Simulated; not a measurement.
# LiAu6: one candidate of a structure search

Where does this trial cell of LiAu6 go when cell and atoms are let free?

Computed with an electronic-structure code (DFT PBE, scalar-relativistic, plane waves, PAW, unless a step's input says otherwise).

## Step 1: Starting point

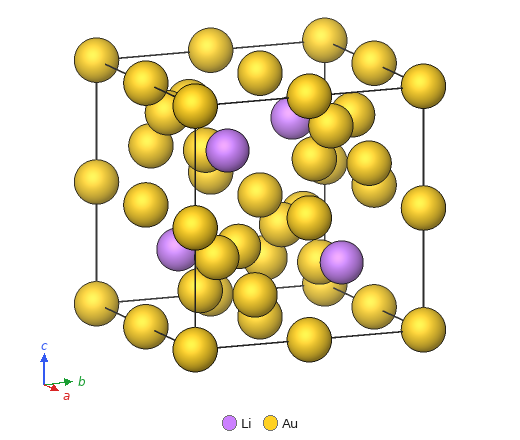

The starting structure, seen slightly off an axis (lithium purple, gold amber). Atoms on the faces are drawn again on the opposite ones. The cell drawn here is the conventional one.

Structure file:

```cif
data_structure
_symmetry_space_group_name_H-M 'P 1'
_symmetry_Int_Tables_number 1
_cell_length_a 5.8679
_cell_length_b 5.8679
_cell_length_c 5.8679
_cell_angle_alpha 60.000
_cell_angle_beta 60.000
_cell_angle_gamma 60.000
_cell_volume 142.87
loop_
_atom_site_label
_atom_site_type_symbol
_atom_site_fract_x
_atom_site_fract_y
_atom_site_fract_z
_atom_site_occupancy
Li1 Li 0.75000 0.75000 0.75000 1
Au1 Au 0.33372 0.33372 0.33372 1
Au2 Au 0.33372 0.33372 0.99884 1
Au3 Au 0.33372 0.99884 0.33372 1
Au4 Au 0.99884 0.33372 0.33372 1
Au5 Au 0.00000 0.00000 0.00000 1
Au6 Au 0.50000 0.50000 0.50000 1
```

The cell is invented: random cell by space group and Wyckoff sites (F-43m, No. 216). Its size is a rough estimate.

## Step 2: A first look at the guess

Contents of input.yaml:

```yaml
crystal:
  lattice:
    - [0.0, 4.14922367, 4.14922367]
    - [4.14922367, 0.0, 4.14922367]
    - [4.14922367, 4.14922367, 0.0]
  atoms:
    - { symbol: Li, position: [0.75, 0.75, 0.75] }
    - { symbol: Au, position: [0.3337193, 0.3337193, 0.3337193] }
    - { symbol: Au, position: [0.3337193, 0.3337193, 0.99884211] }
    - { symbol: Au, position: [0.3337193, 0.99884211, 0.3337193] }
    - { symbol: Au, position: [0.99884211, 0.3337193, 0.3337193] }
    - { symbol: Au, position: [0.0, 0.0, 0.0] }
    - { symbol: Au, position: [0.5, 0.5, 0.5] }
basis:
  ecutwfc: 420
kpoints:
  mp_grid: { grid: [4, 4, 4] }
hamiltonian:
  xc: pbe
scf:
  occupations: { method: gaussian, width: 0.1 }
  lower_state_search: "off"
output:
  forces: true
  stress: true
  eigenvalues: true
```

On the command line:

```bash
> dft run input.yaml --threads 1 --pin off --max-ram 2560MiB --backend cpu --events-out ev --progress --plain --runs-dir out
```

Log, cut to the lines that bear on the results:

```text
[...]
SCF converged after 10 iterations
Free energy (F): -79060.616638 eV
[...]
E sigma→0 (E₀):  -79060.599233 eV
Entropy (-TS):   -0.034811 eV (-4.973 meV/atom)
Fermi energy:    14.869867 eV
[...]
--- Forces (eV/Å), atoms counted from 1 ---
  atom   1  Li    -0.00000000     0.00000000    -0.00000000
  atom   2  Au    37.23739076    37.23739076    37.23739076
  atom   3  Au   -37.23739076   -37.23739076    37.23739076
  atom   4  Au   -37.23739076    37.23739076   -37.23739076
  atom   5  Au    37.23739076   -37.23739076   -37.23739076
  atom   6  Au    -0.00000000    -0.00000000     0.00000000
  atom   7  Au     0.00000000    -0.00000000     0.00000000
[...]
--- Stress (GPa, compression-positive) ---
      133.879849      -0.000000      -0.000000
        0.000000     133.879849      -0.000000
       -0.000000      -0.000000     133.879849
  P = ⅓ Tr σ = 133.8798 GPa (1338.798 kbar)
--- Band table (eV; the first three rows and the last of 8) ---
[...]
```

Wall time 5.2 s (1 thread of Intel Xeon Platinum 8488C (Sapphire Rapids), shared host); peak memory 0.42 GiB.

The probe gives pressure 133.9 GPa, largest force 64.50 eV/Å, gap on this mesh none (metal). A cheap, loose relaxation comes first.

## Step 3: A loose first relaxation

input.yaml, as its differences from that of step 2:

```diff
@@ -26 +26,6 @@
   eigenvalues: true
+relax:
+  adjacent_minimum: "off"
+  f_tol: 0.04
+  max_steps: 70
+  cell: { stress_tol: 0.4 }
```

On the command line:

```bash
> dft run input.yaml --threads 1 --pin off --max-ram 2560MiB --backend cpu --events-out ev --progress --plain --runs-dir out
```

Log:

```text
Warning: RAYON_NUM_THREADS=1 ignored (pool sized by the plan → 1); use --threads N
Engine: dft, x86_64-unknown-linux-gnu
Pseudopotentials: kind: paw
Pseudopotential: Li, paw, valence charge 3, recommended cutoff 420 eV (normal), Li.paw
Pseudopotential: Au, paw, valence charge 19, recommended cutoff 420 eV (normal), Au.paw
Functional definition: PBE
  parameter kappa = 0.804
  parameter beta = 0.06672455060314922
  exchange = pbe_x(kappa = kappa, mu = beta*pi^2/3)
  correlation = pbe_c(beta = beta)
Crystal: 7 atoms, lattice volume = 142.867 Å³
Basis set: ecut = 420 eV, 2741 PW (Γ), exchange–correlation on 80×80×80 points (8 copies of the dense FFT grid, shifted against one another)
Bands: 71, of which v1, the nominal top of the filled ones, is band 59 counted from 1 (58 counted from 0)
Symmetry: 24 space group operations
Space group: F-43m (ITA 216), of the structure as read, at distance tolerance 5.2e-5 Å
k-points: 8 of 64 (time reversal used)
Non-local potential: Li, projectors of the file, l = 0: 3, l = 1: 2, l = 2: 1
Non-local potential: Au, projectors of the file, l = 0: 3, l = 1: 2, l = 2: 2, l = 3: 1
PAW form: soft (Blöchl's): semilocal exchange-correlation on the pseudo side does not see the compensation charge
PAW one-centre angular grid: Li, 110 points (default); XC on 64 Gauss nodes
PAW one-centre angular grid: Au, 590 points (default); XC on 64 Gauss nodes
Initial density: superposition of atomic densities (neutral atoms: chi_scale 0, normalization atom), corrected by the library's trained network
Initial wavefunctions: pseudopotential atomic-orbital guess
Functional: x = pbe(κ = 0.804, μ = 0.2195149727645171), c = pbe(β = 0.06672455060314922)
SCF iter   1: F=—  HF=-79060.704206 eV  |F-HF|=—  |Δ(HF+E_count)|=         —  Δρ=1.50e-2  dr2=4.68e-1  ethr=1.77e-3  ⟨swp⟩=6.2  Hψ=2203  notcnv=0  defer=13
preconditioner: auto → LDOS  [insulator: Δε(μ)=0.148 eV  Ē_g=10.508 eV  σ=0.100 eV  W_gap=0.70  n_scr=58 (ndim 8)  ℏωp=25.4 eV  f_vac=0.129  D(μ)=4.58/eV (n_scr^D=26)  ε∞_Penn≈6.9  β→1.0]
SCF iter   2: F=—  HF=-79060.634373 eV  |F-HF|=—  |Δ(HF+E_count)|=   6.98e-2  Δρ=6.85e-3  dr2=6.03e-2  ethr=4.00e-4  ⟨swp⟩=2.1  Hψ=1131  notcnv=0  defer=46
SCF iter   3: F=—  HF=-79060.621526 eV  |F-HF|=—  |Δ(HF+E_count)|=   1.28e-2  Δρ=3.07e-3  dr2=2.53e-2  ethr=5.15e-5  ⟨swp⟩=2.0  Hψ=1002  notcnv=0  defer=46
SCF iter   4: F=—  HF=-79060.617535 eV  |F-HF|=—  |Δ(HF+E_count)|=   3.99e-3  Δρ=1.13e-3  dr2=5.11e-3  ethr=2.17e-5  ⟨swp⟩=2.0  Hψ=774  notcnv=0  defer=46
SCF iter   5: F=—  HF=-79060.616619 eV  |F-HF|=—  |Δ(HF+E_count)|=   9.17e-4  Δρ=3.28e-4  dr2=4.83e-4  ethr=4.37e-6  ⟨swp⟩=2.1  Hψ=687  notcnv=0  defer=46
SCF iter   6: F=—  HF=-79060.616629 eV  |F-HF|=—  |Δ(HF+E_count)|=   9.67e-6  Δρ=1.72e-4  dr2=6.22e-5  ethr=4.13e-7  ⟨swp⟩=2.0  Hψ=792  notcnv=0  defer=46
SCF iter   7: F=—  HF=-79060.616637 eV  |F-HF|=—  |Δ(HF+E_count)|=   8.68e-6  Δρ=5.04e-5  dr2=9.12e-6  ethr=5.32e-8  ⟨swp⟩=2.0  Hψ=804  notcnv=0  defer=46
SCF iter   8: F=—  HF=-79060.616639 eV  |F-HF|=—  |Δ(HF+E_count)|=   1.24e-6  Δρ=2.10e-5  dr2=1.61e-6  ethr=7.80e-9  ⟨swp⟩=2.0  Hψ=728  notcnv=0  defer=46
SCF iter   9: F=—  HF=-79060.616638 eV  |F-HF|=—  |Δ(HF+E_count)|=   2.40e-7  Δρ=1.13e-5  dr2=2.38e-7  ethr=1.38e-9  ⟨swp⟩=2.1  Hψ=712  notcnv=0  defer=46
SCF iter  10: F=-79060.616638 eV  HF=-79060.616638 eV  |F-HF|=6.34e-8  |Δ(HF+E_count)|=   1.45e-8  Δρ=6.21e-6  dr2=8.31e-8  ethr=8.55e-11  ⟨swp⟩=11.9  Hψ=2618  notcnv=0
SCF 1 converged in 10 iterations: F = -79060.616638 eV  dr2 = 8.31e-8
relax step   1: F+E_penalty+E_count = -79060.61663819 eV  Δ(F+E_penalty+E_count) = +0.000e0 eV  max|allowed force component| = 3.724e1 eV/Å  Δτ_max = 0.0000 Å  P = +133.880 GPa  Ω = 142.867 Å³  (10 SCF iters, dr2 threshold 1.00e-7 eV, accepted)
[... from here on, the SCF cycles and remarks between the steps are left out ...]
relax step   2: F+E_penalty+E_count = -79087.70467574 eV  Δ(F+E_penalty+E_count) = -2.709e1 eV  max|allowed force component| = 3.815e0 eV/Å  Δτ_max = 0.1950 Å  P = +53.306 GPa  Ω = 149.465 Å³  energy of the carried Pulay correction = -5.180e-3 eV  (9 SCF iters, dr2 threshold 7.00e-7 eV, accepted)
relax step   3: F+E_penalty+E_count = -79092.09273197 eV  Δ(F+E_penalty+E_count) = -4.388e0 eV  max|allowed force component| = 2.637e0 eV/Å  Δτ_max = 0.0035 Å  P = +28.898 GPa  Ω = 167.424 Å³  energy of the carried Pulay correction = -1.817e-2 eV  (9 SCF iters, dr2 threshold 7.00e-7 eV, accepted)
relax step   4: F+E_penalty+E_count = -79094.98657921 eV  Δ(F+E_penalty+E_count) = -2.894e0 eV  max|allowed force component| = 1.127e0 eV/Å  Δτ_max = 0.0060 Å  P = +10.405 GPa  Ω = 191.740 Å³  energy of the carried Pulay correction = -3.356e-2 eV  (9 SCF iters, dr2 threshold 7.00e-7 eV, accepted)
relax step   5: F+E_penalty+E_count = -79095.69187304 eV  Δ(F+E_penalty+E_count) = -7.053e-1 eV  max|allowed force component| = 6.013e-1 eV/Å  Δτ_max = 0.0052 Å  P = -0.192 GPa  Ω = 217.378 Å³  energy of the carried Pulay correction = -4.758e-2 eV  (8 SCF iters, dr2 threshold 7.00e-7 eV, accepted)
relax step   6: F+E_penalty+E_count = -79095.73891388 eV  Δ(F+E_penalty+E_count) = -4.704e-2 eV  max|allowed force component| = 2.680e-1 eV/Å  Δτ_max = 0.0341 Å  P = +0.073 GPa  Ω = 214.742 Å³  energy of the carried Pulay correction = -4.623e-2 eV  (7 SCF iters, dr2 threshold 7.00e-7 eV, accepted)
relax step   7: F+E_penalty+E_count = -79095.75011002 eV  Δ(F+E_penalty+E_count) = -1.120e-2 eV  max|allowed force component| = 3.543e-4 eV/Å  Δτ_max = 0.0107 Å  P = +0.000 GPa  Ω = 215.359 Å³  energy of the carried Pulay correction = -4.655e-2 eV  (6 SCF iters, dr2 threshold 7.00e-7 eV, accepted)
relax step   8: F+E_penalty+E_count = -79095.95934252 eV  Δ(F+E_penalty+E_count) = -2.092e-1 eV  max|allowed force component| = 3.100e-3 eV/Å  Δτ_max = 0.0000 Å  P = +1.937 GPa  Ω = 215.359 Å³  stress off target by 1.94e0 GPa  SCF on the basis re-selected at this cell (its energy is not comparable with the rows above)  (9 SCF iters)
relax step   9: F+E_penalty+E_count = -79096.00889955 eV  Δ(F+E_penalty+E_count) = -4.956e-2 eV  max|allowed force component| = 1.435e-3 eV/Å  Δτ_max = 0.0032 Å  P = +0.416 GPa  Ω = 222.471 Å³  energy of the carried Pulay correction = -1.465e-3 eV  (7 SCF iters, dr2 threshold 7.00e-7 eV, accepted)
relax step  10: F+E_penalty+E_count = -79096.01127345 eV  Δ(F+E_penalty+E_count) = -2.374e-3 eV  max|allowed force component| = 3.512e-3 eV/Å  Δτ_max = 0.0014 Å  P = -0.016 GPa  Ω = 224.822 Å³  energy of the carried Pulay correction = -1.974e-3 eV  (6 SCF iters, dr2 threshold 4.33e-7 eV, accepted)
relax step  11: F+E_penalty+E_count = -79096.01286074 eV  Δ(F+E_penalty+E_count) = -1.587e-3 eV  max|allowed force component| = 3.508e-3 eV/Å  Δτ_max = 0.0000 Å  P = -0.028 GPa  Ω = 224.822 Å³  stress off target by 2.75e-2 GPa  SCF on the basis re-selected at this cell (its energy is not comparable with the rows above)  (7 SCF iters)
basis re-selected at this cell: Δ(F+E_penalty+E_count) = -1.587e-3 eV, ΔP = -0.011 GPa vs the last step (what re-selecting the basis moved, of the pressure what is left beyond the Pulay correction that the steps carried, after the strain that the cell walked since its last selection, with what the two solves' SCF thresholds leave and, on support functions, any second-order correction that the steps lacked; it is no measure of the basis error at this ecutwfc). The dense FFT grid was sized anew with the basis: this SCF ran on 48×48×48 points, the steps before it on 45×45×45, so part of this shift can come from that change (see relax.cell in the input reference). This SCF's stress stands 2.75e-2 GPa from its target on what of the cell is left free (relax.cell.stress_tol is 4.00e-1 GPa) and its largest allowed force component is 3.51e-3 eV/Å (relax.f_tol is 4.00e-2 eV/Å): within both
SCF converged after 7 iterations
Free energy (F): -79096.012861 eV
Harris-Foulkes:  -79096.012861 eV  (|F-HF|=1.69e-9)
Internal energy: -79095.976632 eV  (E = F + TS)
E sigma→0 (E₀):  -79095.994746 eV
Entropy (-TS):   -0.036229 eV (-5.176 meV/atom)
Fermi energy:    7.298822 eV
--- Per-component energies (eV) ---
  E_band       = -2739.700602
  E_kinetic    = 3649.663688
  E_local      = -20937.478990  (includes V_loc(G=0)·N_el)
  E_nonlocal   = 411.953063
  E_hartree    = 8989.513836
  E_xc         = -1371.039707
  E_vxc        = -1653.705094  (∫ρ·V_xc dr)
  E_paw        = -58264.266600  (= ΣΔE_a)
  E_vpaw       = -2189.170878  (= ΣTr[D̂ρ^β])
  E_aug_tail   = 0.008586  (compensation charges beyond the density's cutoff)
  E_ewald      = -11574.330508
  E_smearing   = -0.036229  (= −TS)
  E_closure    = -0.000000  (closes the sum)
  Σ components = -79096.012861   (vs F -79096.012861, Δ=0.00e0)
--- Forces (eV/Å), atoms counted from 1 ---
  atom   1  Li    -0.00000000     0.00000000     0.00000000
  atom   2  Au     0.00350817     0.00350817     0.00350817
  atom   3  Au    -0.00350817    -0.00350817     0.00350817
  atom   4  Au    -0.00350817     0.00350817    -0.00350817
  atom   5  Au     0.00350817    -0.00350817    -0.00350817
  atom   6  Au    -0.00000000    -0.00000000    -0.00000000
  atom   7  Au    -0.00000000    -0.00000000     0.00000000
  max |Σ_I F_I| component: 3.83e-17 eV/Å
--- Stress (GPa, compression-positive) ---
       -0.027522       0.000000       0.000000
        0.000000      -0.027522      -0.000000
        0.000000       0.000000      -0.027522
  P = ⅓ Tr σ = -0.0275 GPa (-0.275 kbar)
--- Band table (eV; the first three rows and the last of 8) ---
  k-point 0: bands = ["-98.2610", "-97.4703", "-97.4585", "-97.4585", "-97.4585", "-96.0915", "-49.7359", "-49.7359", "-49.7359", "-49.2607", "-49.0562", "-49.0562", "-49.0562", "-48.8546", "-48.8546", "-48.8336", "-48.8336", "-48.8336", "-48.7836", "-48.7836", "-48.7836", "-47.5735", "-47.5735", "-47.5735", "-41.5319", "-0.2575", "2.0743", "2.0743", "2.0743", "2.1114", "2.1114", "2.2560", "2.2560", "2.2560", "2.8286", "3.5869", "3.5869", "3.5869", "3.9470", "3.9470", "4.6958", "4.6958", "4.6958", "4.9221", "4.9221", "4.9221", "5.0289", "5.0289", "5.2162", "5.3276", "5.3276", "5.3852", "5.3852", "5.3852", "5.5225", "5.5225", "5.5225", "7.3015", "8.2728", "8.2728", "8.2728", "9.2209", "9.2209", "9.2209", "10.6367", "11.4047", "11.4047", "11.4047", "11.6281", "11.6281", "15.2902"]
[... 3 lines left out ...]
--- Relaxed structure (9 steps of the walk, 9 accepted, 2 SCFs on fresh bases) ---
  F+E_penalty+E_count = -79096.01286074 eV   max|allowed force component| = 3.508e-3 eV/Å   (the final SCF, on the basis selected at the relaxed cell)
  cell:  # Å, volume = 224.8221 Å³
    - [1.7774893036610185e-33, 4.826174195658881, 4.826174195658881]
    - [4.826174195658881, 1.2856263644832426e-32, 4.826174195658881]
    - [4.826174195658881, 4.826174195658881, 8.334521126532288e-33]
  atoms:
    - { symbol: Li, position: [0.75, 0.75, 0.75] }
    - { symbol: Au, position: [0.34841708472818766, 0.34841708472818766, 0.34841708472818766] }
    - { symbol: Au, position: [0.34841708472818766, 0.34841708472818766, 0.9547487458154368] }
    - { symbol: Au, position: [0.34841708472818766, 0.9547487458154368, 0.34841708472818766] }
    - { symbol: Au, position: [0.9547487458154368, 0.34841708472818766, 0.34841708472818766] }
    - { symbol: Au, position: [-4.656339832753314e-17, -4.5592846493999335e-17, -4.454763682711675e-17] }
    - { symbol: Au, position: [0.49999999999999994, 0.49999999999999994, 0.49999999999999994] }
```

It took 66 s on 1 thread of Intel Xeon Platinum 8488C (Sapphire Rapids), shared host; peak memory 0.53 GiB.

Step by step:

```csv
step,energy from step 1 (eV/cell),largest force component (eV/Å),pressure (GPa),volume (Å³)
1,0.0000,37.2374,133.88,142.87
2,-27.0880,3.8150,53.31,149.46
3,-31.4761,2.6367,28.90,167.42
4,-34.3699,1.1272,10.41,191.74
5,-35.0752,0.6013,-0.19,217.38
6,-35.1223,0.2680,0.07,214.74
7,-35.1335,0.0004,0.00,215.36
8,-35.3427,0.0031,1.94,215.36
9,-35.3923,0.0014,0.42,222.47
10,-35.3946,0.0035,-0.02,224.82
11,-35.3962,0.0035,-0.03,224.82
```

Step 1 is the start. Steps 8, 11 each repeat the geometry before them on a plane-wave basis chosen anew, so the energy can jump there without any move.

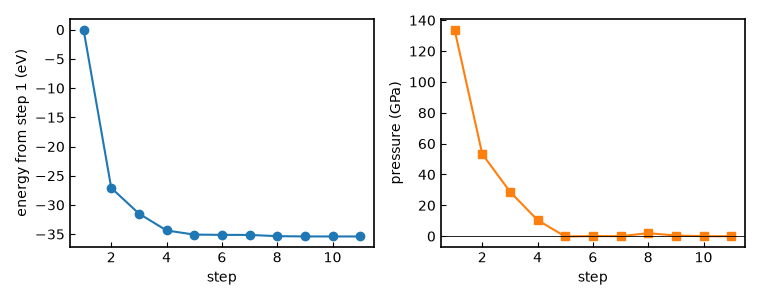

Energy and pressure along the relaxation.

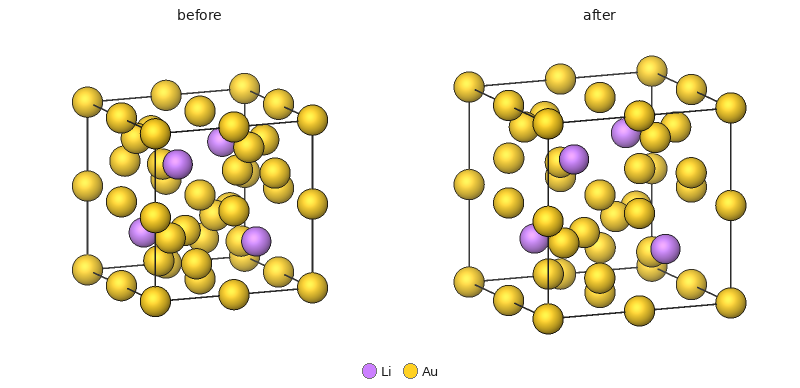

Before and after, at one scale.

Lengths and angles in the start's conventional setting:

|  | before | after | change |
| --- | --- | --- | --- |
| a (Å) | 8.298 | 9.652 | +16.3 % |
| b (Å) | 8.298 | 9.652 | +16.3 % |
| c (Å) | 8.298 | 9.652 | +16.3 % |
| volume (Å³/atom) | 20.41 | 32.12 | +57.4 % |
| shortest distance (Å) | 1.965 | 2.534 | +29.0 % |
| space group (0.01 Å) | F-43m | F-43m | same |

The run keeps the 24 symmetry operations of the start, so it could not have lowered the symmetry.

## Step 4: Final relaxation

The end of the coarse run is made exact in the group found at a tolerance of 0.06 Å and reduced to its primitive cell.

Contents of input.yaml:

```yaml
crystal:
  lattice:
    - [0.0, 4.8261741957, 4.8261741957]
    - [4.8261741957, 0.0, 4.8261741957]
    - [4.8261741957, 4.8261741957, 0.0]
  atoms:
    - { symbol: Li, position: [0.25, 0.25, 0.25] }
    - { symbol: Au, position: [0.6515829153, 0.0452512542, 0.6515829153] }
    - { symbol: Au, position: [0.6515829153, 0.6515829153, 0.6515829153] }
    - { symbol: Au, position: [0.0452512542, 0.6515829153, 0.6515829153] }
    - { symbol: Au, position: [0.6515829153, 0.6515829153, 0.0452512542] }
    - { symbol: Au, position: [0.0, 0.0, 0.0] }
    - { symbol: Au, position: [0.5, 0.5, 0.5] }
basis:
  ecutwfc: 420
kpoints:
  mp_grid: { grid: [8, 8, 8] }
hamiltonian:
  xc: pbe
scf:
  occupations: { method: gaussian, width: 0.1 }
output:
  forces: true
  stress: true
  eigenvalues: true
relax:
  adjacent_minimum: "off"
  f_tol: 0.01
  max_steps: 80
  cell: { stress_tol: 0.05 }
```

On the command line:

```bash
> dft run input.yaml --threads 1 --pin off --max-ram 2560MiB --backend cpu --events-out ev --progress --plain --runs-dir out
```

Log, cut to the lines that bear on the results:

```text
Warning: RAYON_NUM_THREADS=1 ignored (pool sized by the plan → 1); use --threads N
[...]
[... 4 set-up lines as earlier in the session ...]
[...]
Crystal: 7 atoms, lattice volume = 224.822 Å³
Basis set: ecut = 420 eV, 4477 PW (Γ), exchange–correlation on 96×96×96 points (8 copies of the dense FFT grid, shifted against one another)
Bands: 71, of which v1, the nominal top of the filled ones, is band 59 counted from 1 (58 counted from 0)
[... 1 set-up line as earlier in the session ...]
Space group: F-43m (ITA 216), of the structure as read, at distance tolerance 6.1e-5 Å
k-points: 29 of 512 (time reversal used)
[...]
--- Band table (eV; the first three rows and the last of 29) ---
[...]
--- Relaxed structure (2 steps of the walk, 2 accepted, 1 SCFs on fresh bases) ---
  F+E_penalty+E_count = -79096.10008687 eV   max|allowed force component| = 5.201e-3 eV/Å   (the final SCF, on the basis selected at the relaxed cell)
  cell:  # Å, volume = 223.7209 Å³
    - [0.0, 4.818281697881276, 4.818281697881276]
    - [4.818281697881276, -4.0762976263164716e-34, 4.818281697881276]
    - [4.818281697881276, 4.818281697881276, -5.6049092361851485e-34]
  atoms:
    - { symbol: Li, position: [0.25, 0.25, 0.25] }
    - { symbol: Au, position: [0.6515009048683408, 0.04549728539497788, 0.6515009048683407] }
    - { symbol: Au, position: [0.6515009048683408, 0.6515009048683408, 0.6515009048683408] }
    - { symbol: Au, position: [0.04549728539497788, 0.6515009048683408, 0.6515009048683407] }
    - { symbol: Au, position: [0.6515009048683408, 0.6515009048683408, 0.04549728539497788] }
    - { symbol: Au, position: [2.451629519661083e-17, 2.453876024094038e-17, 2.454196953298745e-17] }
    - { symbol: Au, position: [0.5, 0.5, 0.5] }
```

Run time: 77 s. Hardware: 1 thread of Intel Xeon Platinum 8488C (Sapphire Rapids), shared host; peak memory 0.7 GiB.

Relaxation path:

| step | energy from step 1 (eV/cell) | largest force component (eV/Å) | pressure (GPa) | volume (Å³) |
| --- | --- | --- | --- | --- |
| 1 | 0.0000 | 0.0092 | -0.18 | 224.82 |
| 2 | -0.0008 | 0.0052 | 0.01 | 223.72 |
| 3 | -0.0006 | 0.0052 | 0.01 | 223.72 |

Step 1 is the start. Step 3 repeats the geometry before it on a plane-wave basis chosen anew for that cell, so its energy need not be comparable with the rows above.

Lengths and angles in the start's conventional setting:

|  | before | after | change |
| --- | --- | --- | --- |
| a (Å) | 9.652 | 9.637 | -0.2 % |
| b (Å) | 9.652 | 9.637 | -0.2 % |
| c (Å) | 9.652 | 9.637 | -0.2 % |
| volume (Å³/atom) | 32.12 | 31.96 | -0.5 % |
| shortest distance (Å) | 2.534 | 2.529 | -0.2 % |
| space group (0.01 Å) | F-43m | F-43m | same |

The run keeps the 24 symmetry operations of the start, so it could not have lowered the symmetry.

## Step 5: Summary of results

| quantity | value |
| --- | --- |
| symmetry at the end (tolerance 0.05 Å) | space group F-43m (No. 216) |
| conventional cell | a = 9.637 Å, b = 9.637 Å, c = 9.637 Å, α = 90.00°, β = 90.00°, γ = 90.00° |
| volume | 31.96 Å³/atom |
| energy over the elements | +0.65 eV/atom |
| gap on the mesh | none (metal) |

**Reading.** The space group F-43m (No. 216) is kept, and the volume per atom grows by 56.6 % from the first guess. The formation energy is positive, so the separate elements lie lower. No finished test with a distortion of lower symmetry is shown, so the end may be a saddle point. The runs treat Au without spin-orbit coupling. Where forces pass 15 eV/Å atoms stand far too close, the PAW spheres overlap strongly and those numbers are rough.
